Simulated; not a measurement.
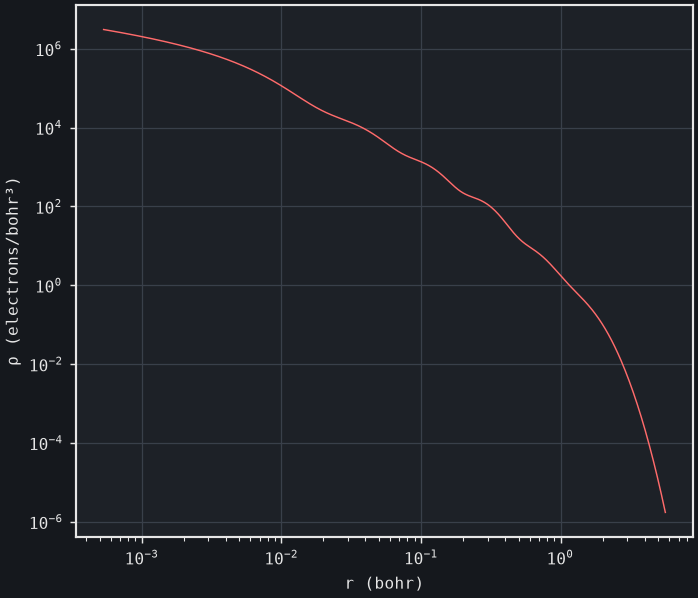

The Pu³⁺ ion in the configuration [Rn] 5f5 (open shells shared over both j by 2j + 1). All numbers are computed, not measured: Dirac Kohn-Sham, PBEsol, spin-unpolarised, spherical densities, finite nucleus (the in-house radial solver).

The plot shows the electron density ρ(r) on a logarithmic scale.

What does the plot show?

Answer. The density falls from 3.1×10⁶ electrons/bohr³ at the inner end (r = 0.00053 bohr) to 0.001 at r = 3.53 bohr, a common measure of the size of an atom or ion. The steps in the slope mark the shells; the radial density has its minima at 0.017, 0.072 and 0.20 bohr.

Run time: the run behind this took 0.3 s on one thread (processor not recorded).
